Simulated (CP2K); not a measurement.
# A workflow on C2H7B (BH2Et), part 2 of 2

CP2K 2026.2. Earlier steps stand in the parts before.

## 4. The doublet anion: a geometry optimisation at PM6 (run 3)

Contents of qs.inp:

```
&FORCE_EVAL
 METHOD Quickstep
 &DFT
  CHARGE -1
  MULTIPLICITY 2
  SPIN_POLARIZED T
  &QS
   METHOD PM6
   EPS_DEFAULT 1.0E-10
   &SE
    &COULOMB
     CUTOFF [angstrom] 50
     RC_RANGE [angstrom] 0
    &END COULOMB
    &EXCHANGE
     CUTOFF [angstrom] 50
     RC_RANGE [angstrom] 0
    &END EXCHANGE
   &END SE
  &END QS
  # isolated system
  &POISSON
   PERIODIC NONE
   POISSON_SOLVER ANALYTIC
  &END POISSON
  &SCF
   SCF_GUESS ATOMIC
   EPS_SCF 1.0E-07
   MAX_SCF 100
   ADDED_MOS 8
   &DIAGONALIZATION
    ALGORITHM STANDARD
   &END DIAGONALIZATION
   &MIXING
    METHOD DIRECT_P_MIXING
    ALPHA 0.4
   &END MIXING
  &END SCF
  # extra output
  &PRINT
   &MOMENTS
    PERIODIC F
    REFERENCE COM
    MAX_MOMENT 1
   &END MOMENTS
   &MULLIKEN OFF
   &END MULLIKEN
   &HIRSHFELD OFF
   &END HIRSHFELD
  &END PRINT
 &END DFT
 # atoms, cell and kinds
 &SUBSYS
  &CELL
   ABC [angstrom] 13 13.8 12.7
   PERIODIC NONE
  &END CELL
  &COORD
   B      6.800980     7.770427     6.951992
   H      7.982074     7.741736     6.896477
   H      6.205204     8.788864     6.873542
   C      6.006854     6.421082     7.077096
   C      5.886894     5.963840     5.628597
   H      5.017926     6.561402     7.537213
   H      6.549016     5.684162     7.688191
   H      5.343692     5.011136     5.566826
   H      5.332367     6.683196     5.011809
   H      6.867390     5.798558     5.162848
  &END COORD
 &END SUBSYS
&END FORCE_EVAL
&MOTION
 &GEO_OPT
  OPTIMIZER LBFGS
  MAX_ITER 100
  MAX_FORCE 4.5E-04
  RMS_FORCE 3.0E-04
 &END GEO_OPT
 # extra output
 &PRINT
  &TRAJECTORY
   &EACH
    GEO_OPT 1
   &END EACH
  &END TRAJECTORY
  &FORCES ON
   &EACH
    GEO_OPT 1
   &END EACH
  &END FORCES
  &RESTART OFF
  &END RESTART
  &RESTART_HISTORY OFF
  &END RESTART_HISTORY
 &END PRINT
&END MOTION
&GLOBAL
 PROJECT_NAME qs
 RUN_TYPE GEO_OPT
 PRINT_LEVEL LOW
&END GLOBAL
```

Started as:

```sh
$ OMP_NUM_THREADS=1 cp2k.psmp -i qs.inp -o qs.out
```

Output:

```text
CP2K| version string:                                       CP2K version 2026.2
[...]
 GLOBAL| Method name                                                        CP2K
[...]
 GLOBAL| Run type                                                        GEO_OPT
[...]
                             - Atoms:                                         10
[...]
                             - Spherical basis functions:                     19
[...]
 Number of electrons:                                                         10
[...]
     1 P_Mix/Diag. 0.40E+00    0.0     0.42986098        -9.1898635099 -9.19E+00
[...]
  *** SCF run converged in    22 steps ***
[...]
 ENERGY| Total FORCE_EVAL ( QS ) energy [hartree]            -14.520306888777302
[...]
 OPT| Step number                                                              1
[...]
 OPT| Total energy [hartree]                                      -14.5209753414
[...]
 OPT| Step number                                                             10
[...]
 OPT| Total energy [hartree]                                      -14.5223445520
[...]
 OPT| Step number                                                             11
[...]
 OPT| Total energy [hartree]                                      -14.5223455459
[...]
 ***                    GEOMETRY OPTIMIZATION COMPLETED                      ***
[...]
    10 DIIS/Diag.  0.51E-07    0.0     0.00000010       -14.5223455459 -7.64E-13
  *** SCF run converged in    10 steps ***
  Core-core repulsion energy [eV]:                            921.61608633828496
  Core Hamiltonian energy [eV]:                              -618.86651236409159
  Two-electron integral energy [eV]:                        -1395.84538624502079
  Electronic energy [eV]:                                   -1316.78920548660176
  Total energy [eV]:                                         -395.17311914831697
  Atomic reference energy [eV]:                               395.18953551224098
  Heat of formation [kcal/mol]:                                 0.37857037548988
[...]
 SE_DIPOLE| Moment [Debye]          2.55216262       4.80349131       2.88979137
 SE_DIPOLE| Derivative [a.u.]       0.00000000       0.00000000       0.00000000
 ENERGY| Total FORCE_EVAL ( QS ) energy [hartree]            -14.522345545947093
[...]
```

It took 0.64 s on 1 thread of Arm Neoverse V2, shared host.

The path in brief:

```
step  energy from the first frame kept (eV)  largest force (eV/Å)
   1                                 0.0000                0.4869
   2                                -0.0097                0.3867
   3                                -0.0235                0.2564
   4                                -0.0268                0.3711
   5                                -0.0300                0.2096
   6                                -0.0342                0.1135
   7                                -0.0361                0.0735
   8                                -0.0367                0.0977
   9                                -0.0370                0.0934
  10                                -0.0373                0.0173
  11                                -0.0373                0.0116
  12                                -0.0373                0.0116
```

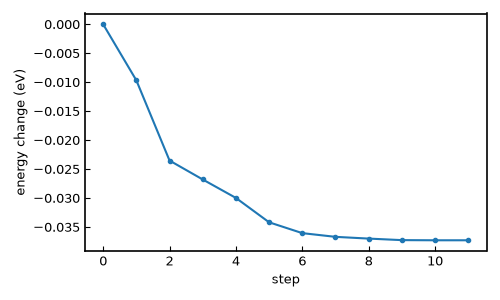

Energy along the run.

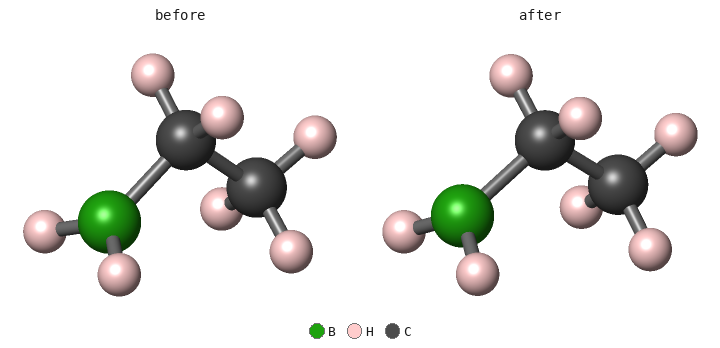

Before and after, at one scale.

After the run. Bond lengths: B1–C4 1.582 Å, C4–C5 1.530 Å, B1–H2 1.179 Å, B1–H3 1.179 Å, C4–H6 1.099 Å, C4–H7 1.099 Å, C5–H8 1.091 Å, C5–H9 1.094 Å, C5–H10 1.094 Å. Some angles: B1–C4–C5 110.3°, B1–C4–H6 108.9°, B1–C4–H7 108.2°, C5–C4–H6 110.9°, C5–C4–H7 110.9°, H2–B1–C4 117.9°, H3–B1–C4 118.2°, C4–C5–H8 112.5°, C4–C5–H9 109.9°, C4–C5–H10 109.9°.

## 5. Energy and forces at PM6 (run 4)

Contents of calc.inp:

```
&FORCE_EVAL
  METHOD Quickstep
  &DFT
    CHARGE 0
    MULTIPLICITY 1
    # Quickstep
    &QS
      METHOD PM6
      EPS_DEFAULT 1.0E-10
      &SE
        &COULOMB
          CUTOFF [angstrom] 50
          RC_RANGE [angstrom] 0
        &END COULOMB
        &EXCHANGE
          CUTOFF [angstrom] 50
          RC_RANGE [angstrom] 0
        &END EXCHANGE
      &END SE
    &END QS
    &POISSON
      PERIODIC NONE
      POISSON_SOLVER ANALYTIC
    &END POISSON
    # SCF settings
    &SCF
      SCF_GUESS ATOMIC
      EPS_SCF 1.0E-07
      MAX_SCF 100
      ADDED_MOS 2
      &DIAGONALIZATION
        ALGORITHM STANDARD
      &END DIAGONALIZATION
      &MIXING
        METHOD DIRECT_P_MIXING
        ALPHA 0.4
      &END MIXING
    &END SCF
    &PRINT
      &MOMENTS
        PERIODIC F
        REFERENCE COM
        MAX_MOMENT 1
      &END MOMENTS
      &MO ON
        ENERGIES T
        OCCUPATION_NUMBERS T
        NDIGITS 6
        &EACH
          QS_SCF 0
        &END EACH
        ADD_LAST NUMERIC
      &END MO
      &HIRSHFELD OFF
      &END HIRSHFELD
    &END PRINT
  &END DFT
  &SUBSYS
    # vacuum box
    &CELL
      ABC [angstrom] 12.9 13.8 12.7
      PERIODIC NONE
    &END CELL
    &COORD
      B      6.759259     7.809667     7.085438
      H      7.922125     7.774185     6.894118
      H      6.165878     8.805314     6.870352
      C      5.961768     6.443044     7.062006
      C      5.813506     5.940550     5.624192
      H      4.977876     6.598012     7.526035
      H      6.509216     5.714845     7.677318
      H      5.273823     4.994686     5.565717
      H      5.281742     6.684280     5.022681
      H      6.801534     5.807630     5.172614
    &END COORD
  &END SUBSYS
  # extra output
  &PRINT
    &FORCES ON
    &END FORCES
  &END PRINT
&END FORCE_EVAL

&GLOBAL
  PROJECT calc
  RUN_TYPE ENERGY_FORCE
  PRINT_LEVEL MEDIUM
&END GLOBAL
```

Started as:

```sh
$ OMP_NUM_THREADS=1 cp2k.psmp -i calc.inp > calc.out 2>&1
```

Output:

```text
CP2K| version string:                                       CP2K version 2026.2
[...]
 GLOBAL| Method name                                                        CP2K
[...]
 GLOBAL| Run type                                                   ENERGY_FORCE
[...]
                             - Atoms:                                         10
[...]
                             - Spherical basis functions:                     19
[...]
 Number of electrons:                                                         18
[...]
     1 P_Mix/Diag. 0.40E+00    0.0     0.77233576        -9.1024979145 -9.10E+00
[...]
    21 DIIS/Diag.  0.11E-06    0.0     0.00000009       -14.5068829941  3.20E-14
  *** SCF run converged in    21 steps ***
  Core-core repulsion energy [eV]:                            921.61607995307918
  Core Hamiltonian energy [eV]:                              -605.57816192576820
  Two-electron integral energy [eV]:                        -1421.58055948351875
  Electronic energy [eV]:                                   -1316.36844166752735
  Total energy [eV]:                                         -394.75236171444834
  Atomic reference energy [eV]:                               395.18953551224098
  Heat of formation [kcal/mol]:                                10.08146807360309
[...]
 SE_DIPOLE| Moment [Debye]          0.09766627       0.22587175      -0.09508349
 SE_DIPOLE| Derivative [a.u.]       0.00000000       0.00000000       0.00000000
 ENERGY| Total FORCE_EVAL ( QS ) energy [hartree]            -14.506882994094315
 FORCES| Atomic forces [hartree/bohr]
 FORCES|   Atom     x               y               z               |f|
 FORCES|      1 -4.02363502E-03 -8.82509362E-03 -3.51609263E-02   3.64741368E-02
 FORCES|      2  4.37686289E-03  6.03509375E-04  1.02812696E-02   1.11904271E-02
 FORCES|      3 -1.91419103E-03  4.21256586E-03  1.04015497E-02   1.13842907E-02
 FORCES|      4 -7.77116647E-04 -3.71013599E-04  9.49899081E-03   9.53794463E-03
 FORCES|      5  7.36278770E-03  1.37016203E-02  7.72291238E-03   1.73663012E-02
 FORCES|      6 -1.88622099E-03 -2.07011109E-03  3.99469025E-04   2.82891588E-03
 FORCES|      7 -9.55369744E-04 -2.81769124E-03  5.85763158E-04   3.03236438E-03
 FORCES|      8 -6.96080667E-04 -8.83310291E-04  1.55861629E-03   1.92199118E-03
 FORCES|      9 -2.47790037E-03 -7.87051786E-04 -2.76582929E-03   3.79595211E-03
 FORCES|     10  9.90863878E-04 -2.76342389E-03 -2.52181543E-03   3.87012608E-03
 FORCES| Sum     1.45716772E-16 -2.63677968E-16 -1.14491749E-16
 FORCES| Total atomic force                                       3.22285292E-16
[...]
```

Run time: 0.22 s. Hardware: 1 thread of Arm Neoverse V2, shared host.

## 6. Outcome

What follows sums up all 2 parts.

```
                                                              quantity          value
                                   run 1, PM6: total energy at the end   -14.51264 Eh
                                             run 1, PM6: dipole moment         0.51 D
                                         run 1, PM6: heat of formation   6.5 kcal/mol
                                    doublet anion, run 2: total energy   -14.52031 Eh
              doublet anion, run 2: HOMO energy (highest over α and β)       -0.58 eV
               doublet anion, run 2: LUMO energy (lowest over α and β)        7.24 eV
       doublet anion, run 2: heat of formation at this unrelaxed shape   1.7 kcal/mol
                        doublet anion, run 2: largest force on an atom     0.896 eV/Å
                         doublet anion, run 3: total energy at the end   -14.52235 Eh
                               doublet anion, run 3: heat of formation   0.4 kcal/mol
                                              run 4, PM6: total energy   -14.50688 Eh
                                             run 4, PM6: dipole moment         0.26 D
                                               run 4, PM6: HOMO energy      -10.74 eV
                                               run 4, PM6: LUMO energy       -0.07 eV
                                             run 4, PM6: HOMO–LUMO gap       10.67 eV
                 run 4, PM6: heat of formation at this unrelaxed shape  10.1 kcal/mol
                                  run 4, PM6: largest force on an atom     1.876 eV/Å
adiabatic electron affinity (to the doublet anion, no zero-point term)       0.264 eV
```

In words: The adiabatic electron affinity (to the doublet anion, no zero-point term) is 0.26 eV (25.5 kJ/mol). The largest force (run 4, PM6) is 1.88 eV/Å: the shape isn't a stationary point for this species at this level. The optimisation (run 1, PM6) took 16 steps. The optimisation (doublet anion, run 3) took 11 steps.
